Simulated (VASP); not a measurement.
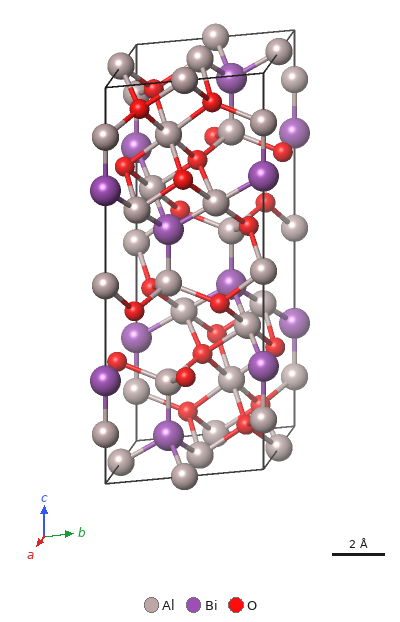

The input geometry (ball-and-stick view of the cell 3 times as large as that of the calculation, set on its symmetry axes, seen slightly off an axis).

**Run report: Al₃BiO₃, geometry relaxation (part 1 of 6)**

System: Al₃BiO₃ (14 atoms in the cell).
Method: Kohn-Sham DFT of a periodic cell, PBE, VASP PAW PBE potentials, recommended, no spin polarisation (VASP 6.6.1).

The structure was built on a prototype by a generator; it need not be a known phase. The run did not end well.

OSZICAR
```
N       E                     dE             d eps       ncg     rms          rms(c)
DAV:   1     0.840046410173E+03    0.84005E+03   -0.40084E+04   608   0.173E+03
DAV:   2     0.608242069073E+02   -0.77922E+03   -0.75092E+03   656   0.439E+02
DAV:   3    -0.704049629747E+02   -0.13123E+03   -0.12889E+03   736   0.184E+02
DAV:   4    -0.774702196707E+02   -0.70653E+01   -0.70093E+01   704   0.477E+01
DAV:   5    -0.777858215092E+02   -0.31560E+00   -0.31527E+00   864   0.100E+01    0.186E+01
RMM:   6    -0.682981821354E+02    0.94876E+01   -0.50992E+01   631   0.234E+01    0.708E+00
RMM:   7    -0.684221557875E+02   -0.12397E+00   -0.68673E+00   794   0.883E+00    0.495E+00
RMM:   8    -0.683827798612E+02    0.39376E-01   -0.33326E+00   701   0.746E+00    0.273E+00
RMM:   9    -0.681546461955E+02    0.22813E+00   -0.44632E-01   723   0.383E+00    0.127E+00
RMM:  10    -0.681670184352E+02   -0.12372E-01   -0.75693E-01   710   0.290E+00    0.914E-01
RMM:  11    -0.681474294416E+02    0.19589E-01   -0.10795E-01   699   0.160E+00    0.575E-02
RMM:  12    -0.681500036033E+02   -0.25742E-02   -0.27276E-02   768   0.759E-01    0.216E-01
RMM:  13    -0.681490938112E+02    0.90979E-03   -0.58677E-03   657   0.325E-01    0.465E-02
RMM:  14    -0.681491975327E+02   -0.10372E-03   -0.15073E-03   677   0.136E-01    0.229E-02
RMM:  15    -0.681491838930E+02    0.13640E-04   -0.12779E-04   358   0.591E-02
   1 F= -.68149184E+02 E0= -.68149125E+02  d E =-.681492E+02
       N       E                     dE             d eps       ncg     rms          rms(c)
DAV:   1    -0.986967759845E+02   -0.30548E+02   -0.17952E+03   788   0.330E+02    0.329E+01
RMM:   2    -0.752381697132E+02    0.23459E+02   -0.11023E+02   675   0.663E+01    0.104E+01
RMM:   3    -0.738379487329E+02    0.14002E+01   -0.30639E+01   852   0.326E+01    0.541E+00
RMM:   4    -0.746495597631E+02   -0.81161E+00   -0.21879E+01   635   0.220E+01    0.727E+00
RMM:   5    -0.731806387534E+02    0.14689E+01   -0.40669E+00   705   0.122E+01    0.197E+00
RMM:   6    -0.735809340702E+02   -0.40030E+00   -0.49349E+00   816   0.923E+00    0.339E+00
RMM:   7    -0.733176825120E+02    0.26325E+00   -0.58063E-01   718   0.414E+00    0.156E+00
RMM:   8    -0.733515696429E+02   -0.33887E-01   -0.12221E+00   721   0.365E+00    0.145E+00
RMM:   9    -0.732964438554E+02    0.55126E-01   -0.13171E-01   673   0.180E+00    0.502E-01
RMM:  10    -0.733018821875E+02   -0.54383E-02   -0.14666E-01   773   0.131E+00    0.417E-01
RMM:  11    -0.732981140403E+02    0.37681E-02   -0.11422E-02   647   0.562E-01    0.202E-01
RMM:  12    -0.732976509247E+02    0.46312E-03   -0.89950E-03   606   0.324E-01    0.440E-02
RMM:  13    -0.732976247478E+02    0.26177E-04   -0.81411E-04   639   0.161E-01
   2 F= -.73297625E+02 E0= -.73286360E+02  d E =-.514844E+01
       N       E                     dE             d eps       ncg     rms          rms(c)
DAV:   1    -0.748994312429E+02   -0.16018E+01   -0.56809E+01   806   0.432E+01    0.727E+00
RMM:   2    -0.737077147674E+02    0.11917E+01   -0.39743E+00   654   0.113E+01    0.226E+00
RMM:   3    -0.736270859214E+02    0.80629E-01   -0.98105E-01   847   0.558E+00    0.110E+00
RMM:   4    -0.736405570806E+02   -0.13471E-01   -0.68390E-01   637   0.361E+00    0.137E+00
RMM:   5    -0.735953882789E+02    0.45169E-01   -0.12904E-01   712   0.198E+00    0.496E-01
RMM:   6    -0.736056913334E+02   -0.10303E-01   -0.18285E-01   787   0.161E+00    0.571E-01
RMM:   7    -0.735967097813E+02    0.89816E-02   -0.23558E-02   671   0.828E-01    0.171E-01
RMM:   8    -0.735978978002E+02   -0.11880E-02   -0.22381E-02   708   0.539E-01    0.181E-01
RMM:   9    -0.735972372664E+02    0.66053E-03   -0.14804E-03   616   0.246E-01    0.113E-01
RMM:  10    -0.735969979443E+02    0.23932E-03   -0.17806E-03   568   0.151E-01    0.808E-03
RMM:  11    -0.735970482720E+02   -0.50328E-04   -0.47311E-04   554   0.854E-02
   3 F= -.73597048E+02 E0= -.73592174E+02  d E =-.544786E+01
       N       E                     dE             d eps       ncg     rms          rms(c)
DAV:   1    -0.787620786703E+02   -0.51651E+01   -0.10290E+03   678   0.155E+02    0.139E+01
RMM:   2    -0.759771853491E+02    0.27849E+01   -0.31086E+01   627   0.312E+01    0.465E+00
RMM:   3    -0.759588091150E+02    0.18376E-01   -0.74657E+00   835   0.161E+01    0.224E+00
RMM:   4    -0.760327681183E+02   -0.73959E-01   -0.27968E+00   651   0.897E+00    0.209E+00
RMM:   5    -0.759516680328E+02    0.81100E-01   -0.47983E-01   748   0.435E+00    0.815E-01
RMM:   6    -0.759871312395E+02   -0.35463E-01   -0.49927E-01   677   0.314E+00    0.940E-01
RMM:   7    -0.759602436889E+02    0.26888E-01   -0.83702E-02   734   0.166E+00    0.196E-01
RMM:   8    -0.759720918605E+02   -0.11848E-01   -0.10821E-01   855   0.128E+00    0.623E-01
RMM:   9    -0.759628992600E+02    0.91926E-02   -0.19587E-02   618   0.652E-01    0.229E-01
RMM:  10    -0.759632088108E+02   -0.30955E-03   -0.20512E-02   620   0.488E-01    0.118E-01
RMM:  11    -0.759629311958E+02    0.27761E-03   -0.11887E-03   655   0.230E-01    0.768E-02
RMM:  12    -0.759628326481E+02    0.98548E-04   -0.12192E-03   580   0.142E-01    0.171E-02
RMM:  13    -0.759628340839E+02   -0.14359E-05   -0.12013E-04   377   0.623E-02
   4 F= -.75962834E+02 E0= -.75954865E+02  d E =-.236579E+01
       N       E                     dE             d eps       ncg     rms          rms(c)
DAV:   1    -0.772019138926E+02   -0.12391E+01   -0.22975E+02   670   0.625E+01    0.738E+00
RMM:   2    -0.763219467212E+02    0.87997E+00   -0.81695E+00   629   0.164E+01    0.257E+00
RMM:   3    -0.763337219275E+02   -0.11775E-01   -0.24532E+00   852   0.857E+00    0.107E+00
RMM:   4    -0.763541643668E+02   -0.20442E-01   -0.68953E-01   677   0.431E+00    0.771E-01
RMM:   5    -0.763501945596E+02    0.39698E-02   -0.11350E-01   757   0.188E+00    0.330E-01
RMM:   6    -0.763551468412E+02   -0.49523E-02   -0.58083E-02   702   0.110E+00    0.327E-01
RMM:   7    -0.763528617709E+02    0.22851E-02   -0.17945E-02   755   0.650E-01    0.113E-01
RMM:   8    -0.763530728443E+02   -0.21107E-03   -0.32445E-03   796   0.296E-01    0.128E-01
RMM:   9    -0.763527499830E+02    0.32286E-03   -0.26500E-03   573   0.203E-01    0.305E-02
RMM:  10    -0.763527599286E+02   -0.99456E-05   -0.29012E-04   494   0.892E-02
   5 F= -.76352760E+02 E0= -.76336298E+02  d E =-.275571E+01
       N       E                     dE             d eps       ncg     rms          rms(c)
DAV:   1    -0.787979616792E+02   -0.24452E+01   -0.99723E+01   662   0.685E+01    0.975E+00
RMM:   2    -0.767192130104E+02    0.20787E+01   -0.79270E+00   643   0.167E+01    0.274E+00
RMM:   3    -0.766475648846E+02    0.71648E-01   -0.17816E+00   845   0.785E+00    0.130E+00
RMM:   4    -0.766233767549E+02    0.24188E-01   -0.58091E-01   641   0.389E+00    0.790E-01
RMM:   5    -0.766171741898E+02    0.62026E-02   -0.87403E-02   747   0.175E+00    0.391E-01
RMM:   6    -0.766202210080E+02   -0.30468E-02   -0.60061E-02   662   0.119E+00    0.278E-01
RMM:   7    -0.766186515308E+02    0.15695E-02   -0.13623E-02   712   0.681E-01    0.922E-02
RMM:   8    -0.766188626542E+02   -0.21112E-03   -0.35538E-03   852   0.345E-01    0.112E-01
RMM:   9    -0.766186790334E+02    0.18362E-03   -0.29286E-03   596   0.228E-01    0.468E-02
RMM:  10    -0.766186455480E+02    0.33485E-04   -0.24103E-04   420   0.107E-01
   6 F= -.76618646E+02 E0= -.76596020E+02  d E =-.265886E+00
       N       E                     dE             d eps       ncg     rms          rms(c)
DAV:   1    -0.766254700519E+02   -0.67910E-02   -0.28919E-01   692   0.387E+00    0.514E-01
RMM:   2    -0.766195356192E+02    0.59344E-02   -0.20798E-02   634   0.888E-01    0.150E-01
RMM:   3    -0.766192895116E+02    0.24611E-03   -0.53698E-03   847   0.445E-01    0.708E-02
RMM:   4    -0.766192387425E+02    0.50769E-04   -0.21639E-03   647   0.229E-01    0.566E-02
RMM:   5    -0.766191795706E+02    0.59172E-04   -0.32390E-04   390   0.106E-01
   7 F= -.76619180E+02 E0= -.76596997E+02  d E =-.266420E+00
       N       E                     dE             d eps       ncg     rms          rms(c)
DAV:   1    -0.768268843159E+02   -0.20765E+00   -0.89823E+01   648   0.493E+01    0.292E+00
RMM:   2    -0.769314481780E+02   -0.10456E+00   -0.28718E+00   650   0.873E+00    0.100E+00
RMM:   3    -0.769285421130E+02    0.29061E-02   -0.31185E-01   795   0.393E+00    0.666E-01
RMM:   4    -0.769228798006E+02    0.56623E-02   -0.91234E-02   704   0.183E+00    0.196E-01
RMM:   5    -0.769237190811E+02   -0.83928E-03   -0.21081E-02   882   0.917E-01    0.961E-02
RMM:   6    -0.769240763014E+02   -0.35722E-03   -0.40035E-03   724   0.346E-01    0.671E-02
RMM:   7    -0.769241214133E+02   -0.45112E-04   -0.86211E-04   544   0.174E-01
   8 F= -.76924121E+02 E0= -.76889933E+02  d E =-.304942E+00
       N       E                     dE             d eps       ncg     rms          rms(c)
DAV:   1    -0.757758178469E+02    0.11483E+01   -0.78466E+02   648   0.144E+02    0.981E+00
RMM:   2    -0.777067398197E+02   -0.19309E+01   -0.40942E+01   630   0.305E+01    0.348E+00
RMM:   3    -0.777192132734E+02   -0.12473E-01   -0.35790E+00   764   0.133E+01    0.260E+00
RMM:   4    -0.776208284146E+02    0.98385E-01   -0.13044E+00   672   0.672E+00    0.869E-01
RMM:   5    -0.776179776056E+02    0.28508E-02   -0.25677E-01   877   0.336E+00    0.460E-01
RMM:   6    -0.776285135098E+02   -0.10536E-01   -0.14133E-01   704   0.175E+00    0.563E-01
RMM:   7    -0.776234388324E+02    0.50747E-02   -0.53763E-02   665   0.118E+00    0.175E-01
RMM:   8    -0.776254465183E+02   -0.20077E-02   -0.16553E-02   827   0.656E-01    0.305E-01
RMM:   9    -0.776236904905E+02    0.17560E-02   -0.17906E-02   543   0.538E-01    0.105E-01
RMM:  10    -0.776241424478E+02   -0.45196E-03   -0.32684E-03   736   0.250E-01    0.163E-01
RMM:  11    -0.776235669243E+02    0.57552E-03   -0.99922E-04   560   0.150E-01    0.746E-02
RMM:  12    -0.776235193583E+02    0.47566E-04   -0.93885E-04   646   0.123E-01
   9 F= -.77623519E+02 E0= -.77590331E+02  d E =-.100434E+01
       N       E                     dE             d eps       ncg     rms          rms(c)
DAV:   1    -0.600492124990E+02    0.17574E+02   -0.28953E+03   600   0.273E+02    0.214E+01
RMM:   2    -0.746272836569E+02   -0.14578E+02   -0.23791E+02   620   0.743E+01    0.806E+00
RMM:   3    -0.751740070673E+02   -0.54672E+00   -0.25171E+01   793   0.336E+01    0.690E+00
RMM:   4    -0.744670361819E+02    0.70697E+00   -0.79776E+00   635   0.167E+01    0.280E+00
RMM:   5    -0.745535565603E+02   -0.86520E-01   -0.22542E+00   924   0.918E+00    0.284E+00
RMM:   6    -0.744190472125E+02    0.13451E+00   -0.14733E+00   651   0.563E+00    0.165E+00
RMM:   7    -0.744758414471E+02   -0.56794E-01   -0.38218E-01   821   0.250E+00    0.168E+00
RMM:   8    -0.744221940845E+02    0.53647E-01   -0.38300E-01   627   0.267E+00    0.424E-01
RMM:   9    -0.744240504667E+02   -0.18564E-02   -0.38811E-02   860   0.117E+00    0.422E-01
RMM:  10    -0.744196687252E+02    0.43817E-02   -0.10373E-02   657   0.507E-01    0.118E-01
RMM:  11    -0.744197709462E+02   -0.10222E-03   -0.49021E-03   753   0.321E-01    0.486E-02
RMM:  12    -0.744197586234E+02    0.12323E-04   -0.92689E-04   578   0.159E-01
  10 F= -.74419759E+02 E0= -.74375992E+02  d E =0.219942E+01
       N       E                     dE             d eps       ncg     rms          rms(c)
DAV:   1    -0.622065157154E+02    0.12213E+02   -0.25057E+03   696   0.284E+02    0.171E+01
RMM:   2    -0.789029339508E+02   -0.16696E+02   -0.21666E+02   655   0.699E+01    0.953E+00
RMM:   3    -0.789402610291E+02   -0.37327E-01   -0.21870E+01   788   0.297E+01    0.841E+00
RMM:   4    -0.775969065133E+02    0.13434E+01   -0.56115E+00   656   0.136E+01    0.320E+00
RMM:   5    -0.779030194914E+02   -0.30611E+00   -0.48916E+00   755   0.104E+01    0.373E+00
RMM:   6    -0.778903736712E+02    0.12646E-01   -0.58687E+00   737   0.976E+00    0.370E+00
RMM:   7    -0.775746204319E+02    0.31575E+00   -0.72626E-01   662   0.435E+00    0.125E+00
RMM:   8    -0.775867277137E+02   -0.12107E-01   -0.63414E-01   716   0.320E+00    0.691E-01
RMM:   9    -0.775760371227E+02    0.10691E-01   -0.38429E-02   709   0.133E+00    0.410E-01
RMM:  10    -0.775732900308E+02    0.27471E-02   -0.36688E-02   591   0.733E-01    0.122E-01
RMM:  11    -0.775731600215E+02    0.13001E-03   -0.28079E-03   736   0.346E-01    0.932E-02
RMM:  12    -0.775730049096E+02    0.15511E-03   -0.12874E-03   572   0.154E-01    0.149E-02
RMM:  13    -0.775730266446E+02   -0.21735E-04   -0.30206E-04   472   0.847E-02
  11 F= -.77573027E+02 E0= -.77541212E+02  d E =-.953847E+00
       N       E                     dE             d eps       ncg     rms          rms(c)
DAV:   1    -0.771231489671E+02    0.44986E+00   -0.24546E+02   648   0.819E+01    0.478E+00
RMM:   2    -0.774880888790E+02   -0.36494E+00   -0.86256E+00   641   0.151E+01    0.168E+00
RMM:   3    -0.774885660267E+02   -0.47715E-03   -0.94662E-01   795   0.677E+00    0.113E+00
RMM:   4    -0.774735209842E+02    0.15045E-01   -0.26322E-01   715   0.310E+00    0.382E-01
RMM:   5    -0.774755792228E+02   -0.20582E-02   -0.59505E-02   913   0.157E+00    0.192E-01
RMM:   6    -0.774766286474E+02   -0.10494E-02   -0.14897E-02   732   0.650E-01    0.147E-01
RMM:   7    -0.774765144559E+02    0.11419E-03   -0.41012E-03   631   0.361E-01    0.614E-02
RMM:   8    -0.774766481231E+02   -0.13367E-03   -0.11815E-03   713   0.190E-01    0.687E-02
RMM:   9    -0.774766339370E+02    0.14186E-04   -0.15546E-03   545   0.164E-01    0.498E-02
RMM:  10    -0.774765768160E+02    0.57121E-04   -0.16405E-04   345   0.749E-02
  12 F= -.77476577E+02 E0= -.77452883E+02  d E =-.857397E+00
       N       E                     dE             d eps       ncg     rms          rms(c)
DAV:   1    -0.774313115029E+02    0.45322E-01   -0.11469E+02   648   0.575E+01    0.269E+00
RMM:   2    -0.775982714237E+02   -0.16696E+00   -0.29990E+00   669   0.968E+00    0.121E+00
RMM:   3    -0.775892575401E+02    0.90139E-02   -0.41384E-01   799   0.462E+00    0.646E-01
RMM:   4    -0.775909314709E+02   -0.16739E-02   -0.14690E-01   754   0.218E+00    0.290E-01
RMM:   5    -0.775907479804E+02    0.18349E-03   -0.20972E-02   802   0.974E-01    0.180E-01
RMM:   6    -0.775909964685E+02   -0.24849E-03   -0.68685E-03   716   0.450E-01    0.104E-01
RMM:   7    -0.775909517721E+02    0.44696E-04   -0.20013E-03   695   0.252E-01    0.487E-02
RMM:   8    -0.775909715841E+02   -0.19812E-04   -0.28523E-04   394   0.102E-01
  13 F= -.77590972E+02 E0= -.77562797E+02  d E =-.971792E+00
       N       E                     dE             d eps       ncg     rms          rms(c)
DAV:   1    -0.777137577698E+02   -0.12281E+00   -0.27652E+01   658   0.281E+01    0.118E+00
RMM:   2    -0.777615802808E+02   -0.47823E-01   -0.70174E-01   687   0.500E+00    0.444E-01
RMM:   3    -0.777674357985E+02   -0.58555E-02   -0.13430E-01   840   0.250E+00    0.208E-01
RMM:   4    -0.777690506511E+02   -0.16149E-02   -0.29250E-02   770   0.920E-01    0.128E-01
RMM:   5    -0.777689850999E+02    0.65551E-04   -0.36540E-03   697   0.398E-01    0.494E-02
RMM:   6    -0.777690427125E+02   -0.57613E-04   -0.11444E-03   612   0.200E-01    0.279E-02
RMM:   7    -0.777690668150E+02   -0.24102E-04   -0.33975E-04   467   0.112E-01
  14 F= -.77769067E+02 E0= -.77743483E+02  d E =-.178095E+00
       N       E                     dE             d eps       ncg     rms          rms(c)
DAV:   1    -0.777792283695E+02   -0.10186E-01   -0.20314E+02   698   0.784E+01    0.314E+00
RMM:   2    -0.780587697563E+02   -0.27954E+00   -0.42945E+00   666   0.127E+01    0.109E+00
RMM:   3    -0.780719301480E+02   -0.13160E-01   -0.59975E-01   821   0.557E+00    0.700E-01
RMM:   4    -0.780706278165E+02    0.13023E-02   -0.14987E-01   713   0.245E+00    0.309E-01
RMM:   5    -0.780705708840E+02    0.56932E-04   -0.27769E-02   809   0.117E+00    0.177E-01
RMM:   6    -0.780706937784E+02   -0.12289E-03   -0.73956E-03   696   0.537E-01    0.704E-02
RMM:   7    -0.780708752420E+02   -0.18146E-03   -0.26692E-03   802   0.293E-01    0.534E-02
RMM:   8    -0.780708721561E+02    0.30860E-05   -0.42229E-04   413   0.137E-01
  15 F= -.78070872E+02 E0= -.78045886E+02  d E =-.479901E+00
       N       E                     dE             d eps       ncg     rms          rms(c)
DAV:   1    -0.760799386881E+02    0.19909E+01   -0.83456E+02   704   0.170E+02    0.649E+00
RMM:   2    -0.779613048713E+02   -0.18814E+01   -0.24330E+01   641   0.291E+01    0.277E+00
RMM:   3    -0.779637793947E+02   -0.24745E-02   -0.26875E+00   792   0.117E+01    0.218E+00
RMM:   4    -0.779118728191E+02    0.51907E-01   -0.62627E-01   717   0.526E+00    0.981E-01
RMM:   5    -0.779018080563E+02    0.10065E-01   -0.15010E-01   858   0.262E+00    0.476E-01
RMM:   6    -0.778998330619E+02    0.19750E-02   -0.25717E-02   712   0.969E-01    0.156E-01
RMM:   7    -0.779003061761E+02   -0.47311E-03   -0.94217E-03   845   0.545E-01    0.954E-02
RMM:   8    -0.779002820065E+02    0.24170E-04   -0.13440E-03   645   0.204E-01    0.526E-02
RMM:   9    -0.779002986418E+02   -0.16635E-04   -0.51570E-04   518   0.116E-01
  16 F= -.77900299E+02 E0= -.77866047E+02  d E =-.309327E+00
       N       E                     dE             d eps       ncg     rms          rms(c)
DAV:   1    -0.774077375085E+02    0.49254E+00   -0.36124E+02   600   0.989E+01    0.584E+00
RMM:   2    -0.780097279182E+02   -0.60199E+00   -0.13285E+01   661   0.205E+01    0.150E+00
RMM:   3    -0.781267003009E+02   -0.11697E+00   -0.20370E+00   809   0.102E+01    0.120E+00
RMM:   4    -0.781403929094E+02   -0.13693E-01   -0.47123E-01   813   0.410E+00    0.919E-01
RMM:   5    -0.781340936715E+02    0.62992E-02   -0.19440E-01   673   0.234E+00    0.555E-01
```

Cost: the PBE cell relaxation behind this (14 atoms in its input) lasted 12 min of wall time on one MPI rank of Intel Xeon Platinum 8488C (Sapphire Rapids). The command was `mpirun -np 1 vasp_std > vasp.out`. The host was shared with other jobs.
